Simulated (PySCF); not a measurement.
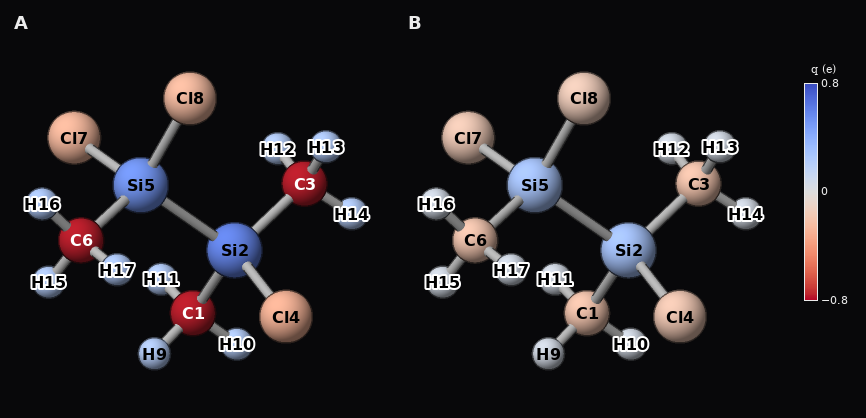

Atomic charges of one calculation by 2 schemes, on one colour scale. The geometry was computed by an optimisation with PBE0-D3(BJ)/def2-SVP. No frequency run is at hand to confirm it as a minimum. Method: PBE0/6-31G* (PySCF 2.14.0).

**The schemes are Hirshfeld, Mulliken. Which panel shows which?**

A Mulliken, B Hirshfeld.

List the charges (e), one line for each set of equivalent atoms.

```csv
atom,Mulliken,Hirshfeld
C1,−0.76,−0.19
Si2,0.57,0.27
C3,−0.76,−0.19
Cl4,−0.28,−0.17
Si5,0.50,0.27
C6,−0.76,−0.19
Cl7,−0.25,−0.15
Cl8,−0.24,−0.14
H9,0.21,0.05
H10,0.22,0.05
H11,0.22,0.05
H12,0.21,0.05
H13,0.23,0.05
H14,0.22,0.05
H15,0.22,0.06
H16,0.23,0.06
H17,0.23,0.06
```

Run time: the PBE0/6-31G* NMR shielding run behind this (17 atoms in its input) took 20 s of wall time on one thread (processor not recorded).
